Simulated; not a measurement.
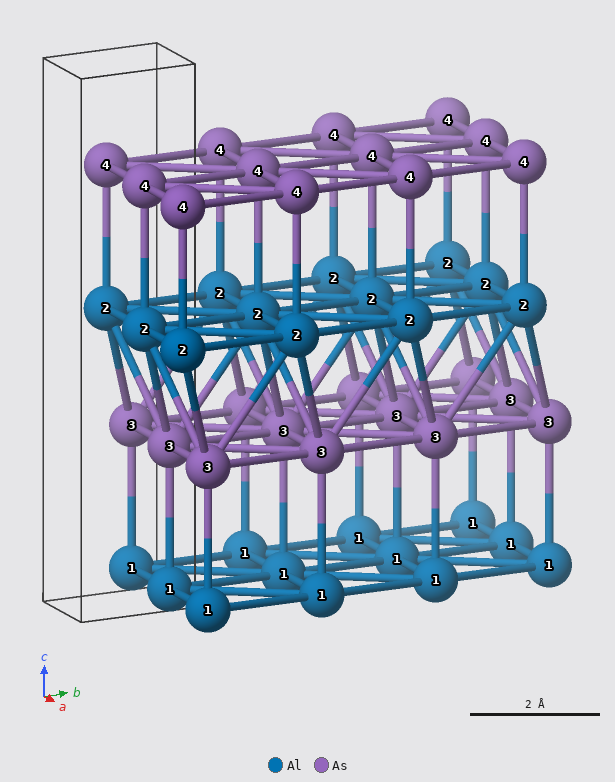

**Figure 1.** The structure as given in the input (ball-and-stick view of the cell of the calculation, repeated 3 × 4 × 1, seen slightly off an axis; atoms are numbered from 1 in the order of the input). Near neighbours in the crystal (not all of them lie inside the picture): Al has 6 Al at 2.46 Å and 4 As at 2.25 to 2.47 Å; As has 4 Al at 2.25 to 2.47 Å and 6 As at 2.46 Å.

**Run report: AlAs, single-point calculation**

- system: AlAs (P6₃mc, 4 atoms in the cell)
- method: DFT, PBE, all-electron LAPW, scalar-relativistic, no spin polarisation

It belongs to a series of runs on one base structure; here: wurtzite relaxed under pressure, LAPW. Figures and captions count atoms from 1; the log counts them from 0 in places.

Input
```yaml
crystal:
  lattice:
    - [2.46057447, 0.0, 0.0]
    - [-1.230287235, 2.130919999, 0.0]
    - [0.0, 0.0, 8.5403797945]
  atoms:
    - { symbol: Al, position: [0.3333333333, 0.6666666667, 0.0562127897] }
    - { symbol: Al, position: [0.6666666667, 0.3333333333, 0.5562127897] }
    - { symbol: As, position: [0.3333333333, 0.6666666667, 0.3197872103] }
    - { symbol: As, position: [0.6666666667, 0.3333333333, 0.8197872103] }
kpoints:
  mp_grid: { grid: [10, 10, 6] }
scf:
  occupations: { method: fermi_dirac, width: 0.05 }
hamiltonian:
  xc: pbe
  pseudopotentials: { kind: all_electron, lapw: { basis_error: 0.0005 } }
output:
  forces: true
  stress: true
  eigenvalues: true
  populations: true
```

Launch command:
```bash
dft run input.yaml --threads 1 --pin off --max-ram 3584MiB --backend cpu --events-out ev --progress --plain --runs-dir out
```

What the program printed
```
Al: projections on atomic orbitals take those of the free atom 1s2 2s2 2p6 3s2 3p1, of charge +0.00 (hamiltonian.pseudopotentials.projection_atoms)
As: projections on atomic orbitals take those of the free atom 1s2 2s2 2p6 3s2 3p6 3d10 4s2 4p3, of charge +0.00 (hamiltonian.pseudopotentials.projection_atoms)
LAPW: plane waves up to 9.592 Å⁻¹, error target 5.0e-4 eV per atom; small_component_spin mean_spin; Al in spheres of 1.048 Å, 11 of its electrons in bands, Dirac shells []; As in spheres of 1.203 Å, 23 of its electrons in bands, Dirac shells [] (how accurate: hamiltonian.pseudopotentials.lapw.basis_error, Limitations)
Engine: dft, aarch64-unknown-linux-gnu
Pseudopotentials: kind: all_electron
Pseudopotential: Al, LAPW, valence charge 11, lapw/all_electron/scalar/gaussian/Al, Koelling and Harmon's equation, gaussian nucleus
Pseudopotential: As, LAPW, valence charge 23, lapw/all_electron/scalar/gaussian/As, Koelling and Harmon's equation, gaussian nucleus
Functional definition: PBE
  parameter kappa = 0.804
  parameter beta = 0.06672455060314922
  exchange = pbe_x(kappa = kappa, mu = beta*pi^2/3)
  correlation = pbe_c(beta = beta)
Crystal: 4 atoms, lattice volume = 44.780 Å³
Basis set: ecut = 350.5322634670342 eV, 687 PW (Γ), exchange–correlation at level 2
Bands: 41, of which v1, the nominal top of the filled ones, is band 34 counted from 1 (33 counted from 0)
Symmetry: 12 space group operations
Space group: P63mc (ITA 186), of the structure as read, at distance tolerance 3.6e-5 Å
k-points: 56 of 600 (time reversal used)
Non-local potential: Al, projectors of the file, none
Non-local potential: As, projectors of the file, none
Initial density: superposition of atomic densities (chi_scale 0.1, normalization cell, long waves kept (reshape's long-wave potential 0.02 eV rms))
Initial wavefunctions: plane waves of lowest kinetic energy (no species holds an atomic orbital)
Functional: x = pbe(κ = 0.804, μ = 0.2195149727645171), c = pbe(β = 0.06672455060314922)
iter 1 solved again at ethr=2.06e-3 eV; its pass at ethr=1.00e-1 eV (dr2=1.40e0 eV) is discarded
SCF iter   1: F=—  HF=-136256.161114 eV  |F-HF|=—  |Δ(HF+E_count)|=         —  Δρ=3.75e-2  dr2=1.40e0  ethr=2.06e-3  ⟨swp⟩=2.0  Hψ=14973  notcnv=0
preconditioner: auto → none  [metal: Δε(μ)=0.117 eV  Ē_g=12.535 eV  σ=0.050 eV  W_gap=0.50  n_scr=6 (ndim 8)  ℏωp=22.2 eV  f_vac=0.000  D(μ)=1.34/eV (n_scr^D=6)  sad-step TF]
SCF iter   2: F=—  HF=-136255.877854 eV  |F-HF|=—  |Δ(HF+E_count)|=   2.83e-1  Δρ=2.31e-2  dr2=4.95e-1  ethr=2.06e-3  ⟨swp⟩=2.1  Hψ=6736  notcnv=0
SCF iter   3: F=—  HF=-136255.781042 eV  |F-HF|=—  |Δ(HF+E_count)|=   9.68e-2  Δρ=7.28e-3  dr2=8.08e-2  ethr=7.28e-4  ⟨swp⟩=3.1  Hψ=7383  notcnv=0
iter 4 solved again at ethr=7.93e-6 eV; its pass at ethr=1.19e-4 eV (dr2=5.39e-3 eV) is discarded
SCF iter   4: F=—  HF=-136255.752257 eV  |F-HF|=—  |Δ(HF+E_count)|=         —  Δρ=2.38e-3  dr2=5.38e-3  ethr=7.93e-6  ⟨swp⟩=2.0  Hψ=11539  notcnv=0
the basis was enlarged: its passes take 651.1 KiB over the memory plan, 1 of 1 planned eigensolver slots
SCF iter   5: F=—  HF=-136255.752173 eV  |F-HF|=—  |Δ(HF+E_count)|=   8.34e-5  Δρ=1.67e-3  dr2=4.28e-3  ethr=7.91e-6  ⟨swp⟩=3.0  Hψ=7094  notcnv=0
SCF iter   6: F=—  HF=-136255.750899 eV  |F-HF|=—  |Δ(HF+E_count)|=   1.27e-3  Δρ=2.39e-4  dr2=4.67e-5  ethr=6.30e-6  ⟨swp⟩=2.8  Hψ=6414  notcnv=0
SCF iter   7: F=—  HF=-136255.750883 eV  |F-HF|=—  |Δ(HF+E_count)|=   1.63e-5  Δρ=3.58e-5  dr2=5.39e-7  ethr=6.86e-8  ⟨swp⟩=3.0  Hψ=6562  notcnv=0
SCF iter   8: F=—  HF=-136255.750883 eV  |F-HF|=—  |Δ(HF+E_count)|=   3.07e-8  Δρ=8.71e-6  dr2=1.10e-7  ethr=7.92e-10  ⟨swp⟩=3.0  Hψ=6670  notcnv=0
SCF iter   9: F=-136255.750883 eV  HF=-136255.750883 eV  |F-HF|=8.44e-10  |Δ(HF+E_count)|=   2.74e-8  Δρ=1.24e-6  dr2=1.36e-9  ethr=1.61e-10  ⟨swp⟩=2.8  Hψ=6430  notcnv=0
SCF 1 converged in 9 iterations: F = -136255.750883 eV  dr2 = 1.36e-9
SCF converged after 9 iterations
Free energy (F): -136255.750883 eV
Harris-Foulkes:  -136255.750883 eV  (|F-HF|=8.44e-10)
Internal energy: -136255.745285 eV  (E = F + TS)
E sigma→0 (E₀):  -136255.748084 eV
Entropy (-TS):   -0.005598 eV (-1.399 meV/atom)
Fermi energy:    20.468984 eV
--- Per-component energies (eV) ---
  E_band       = -2952.510080
  E_kinetic    = 139118.348797
  E_xc         = -5598.338258
  E_electrostatic = -269775.755825  (all electrons and nuclei)
  E_smearing   = -0.005598  (= −TS)
  E_closure    = 0.000000  (closes the sum)
  E_atoms      = -136246.083673  (free atoms, spherical and without spin; not in F)
  Σ components = -136255.750883   (vs F -136255.750883, Δ=0.00e0)
  Basis errors (estimates in eV, not in F): energy 1.7e-4 per atom: plane waves 1.5e-4 (8.3e-5 summed), levels above the bands 7.1e-55, relativity 2.0e-8, radial functions 1.2e-5, core shells 6.5e-11; eigenvalues (radial functions only) 5.0e-7; not estimated: angular momenta, meshes, grids; target (lapw.basis_error) 5.0e-4; muffin-tin radii Al 1.048 Å, As 1.203 Å
--- Forces (eV/Å), atoms counted from 1 ---
  atom   1  Al     0.00000000    -0.00000000    -0.00017402
  atom   2  Al     0.00000000     0.00000000    -0.00017402
  atom   3  As     0.00000000    -0.00000000     0.00016974
  atom   4  As     0.00000000     0.00000000     0.00016974
  max |Σ_I F_I| component: 8.56e-6 eV/Å
--- Stress (GPa, compression-positive) ---
      109.759683       0.000000      -0.000000
        0.000000     109.759683       0.000000
       -0.000000      -0.000000     109.711501
  P = ⅓ Tr σ = 109.7436 GPa (1097.436 kbar)
--- Band table (eV; the first three rows and the last of 56) ---
  k-point 0: bands = ["-165.8282", "-165.8282", "-109.2393", "-109.2393", "-109.2393", "-109.2393", "-109.1452", "-109.1452", "-82.6649", "-82.6649", "-44.1602", "-44.1599", "-44.0397", "-44.0397", "-44.0396", "-44.0396", "-16.4317", "-16.4317", "-16.4317", "-16.4317", "-16.3847", "-16.3833", "-16.2223", "-16.2223", "-16.2223", "-16.2223", "1.1579", "1.6808", "7.0403", "10.7373", "12.0761", "19.9934", "21.9090", "30.6430", "30.6430", "30.6974", "30.6974", "32.4827", "33.9839", "34.6920", "34.6920"]
  k-point 1: bands = ["-165.8282", "-165.8282", "-109.2393", "-109.2393", "-109.2393", "-109.2393", "-109.1452", "-109.1452", "-82.6649", "-82.6649", "-44.1602", "-44.1600", "-44.0397", "-44.0397", "-44.0396", "-44.0396", "-16.4317", "-16.4317", "-16.4317", "-16.4317", "-16.3846", "-16.3834", "-16.2223", "-16.2223", "-16.2223", "-16.2223", "1.1875", "1.6387", "7.1882", "10.0625", "12.8769", "18.8993", "23.0880", "30.6467", "30.6467", "30.6939", "30.6939", "31.0416", "34.7194", "34.7194", "35.2457"]
  k-point 2: bands = ["-165.8282", "-165.8282", "-109.2393", "-109.2393", "-109.2393", "-109.2393", "-109.1452", "-109.1452", "-82.6649", "-82.6649", "-44.1602", "-44.1600", "-44.0397", "-44.0397", "-44.0396", "-44.0396", "-16.4317", "-16.4317", "-16.4317", "-16.4317", "-16.3844", "-16.3836", "-16.2223", "-16.2223", "-16.2223", "-16.2223", "1.2715", "1.5302", "7.6127", "9.1097", "14.2111", "17.2829", "24.9570", "29.0099", "30.6568", "30.6568", "30.6841", "30.6841", "34.8063", "34.8063", "35.1974"]
  k-point 55: bands = ["-165.8270", "-165.8270", "-109.2476", "-109.2476", "-109.2457", "-109.2457", "-109.1442", "-109.1442", "-82.6465", "-82.6465", "-44.1446", "-44.1446", "-44.1202", "-44.1202", "-44.1007", "-44.1007", "-16.3701", "-16.3701", "-16.3195", "-16.3195", "-16.3094", "-16.3094", "-16.2945", "-16.2945", "-16.2215", "-16.2215", "10.1809", "10.1809", "13.3038", "13.3038", "14.3701", "14.3701", "16.1833", "16.1833", "19.2671", "19.2671", "20.9555", "20.9555", "24.8355", "24.8355", "27.2926"]
--- Löwdin populations: 4 sites ---
  site symbol       q [e]
     0     Al     12.9523
     1     Al     12.9523
     2     As     32.8835
     3     As     32.8835
  spilling = 0.003570 (of n_electrons = 92.000000)
```

File populations.tsv
```
# site	symbol	l	j	q
# orbitals = lowdin
# n_electrons = 92.000000
# spilling = 0.003570
# projection_atom_Al: 1s2 2s2 2p6 3s2 3p1
# projection_atom_As: 1s2 2s2 2p6 3s2 3p6 3d10 4s2 4p3
0	Al	0_1S	-	1.999594
0	Al	0_2S	-	1.966399
0	Al	0_3S	-	0.792264
0	Al	1_2P	-	5.989090
0	Al	1_3P	-	2.204954
1	Al	0_1S	-	1.999594
1	Al	0_2S	-	1.966399
1	Al	0_3S	-	0.792264
1	Al	1_2P	-	5.989090
1	Al	1_3P	-	2.204954
2	As	0_1S	-	1.999986
2	As	0_2S	-	1.999308
2	As	0_3S	-	1.985688
2	As	0_4S	-	1.590987
2	As	1_2P	-	5.999983
2	As	1_3P	-	5.994870
2	As	1_4P	-	3.315916
2	As	2_3D	-	9.996722
3	As	0_1S	-	1.999986
3	As	0_2S	-	1.999308
3	As	0_3S	-	1.985688
3	As	0_4S	-	1.590987
3	As	1_2P	-	5.999983
3	As	1_3P	-	5.994870
3	As	1_4P	-	3.315916
3	As	2_3D	-	9.996722
```

Results in brief

```json
{"quantity": "outcome", "value": "converged"}
{"quantity": "space group (tolerance 0.01 Å)", "value": "P6₃mc (186)"}
{"quantity": "electrons in bands (core shells apart)", "value": "68"}
{"quantity": "free energy", "value": "−136255.7509 eV"}
{"quantity": "Fermi energy", "value": "20.469 eV"}
{"quantity": "pressure", "value": "109.74 GPa"}
{"quantity": "largest force (length of the vector)", "value": "under 0.001 eV/Å"}
{"quantity": "hardware", "value": "1 thread of Arm Neoverse V2, 24 GiB of memory available, shared host"}
{"quantity": "wall time", "value": "77 s"}
{"quantity": "peak memory", "value": "0.51 GiB"}
```

Notes

The cell is under a pressure of 110 GPa at this level, so it is not at its equilibrium volume.
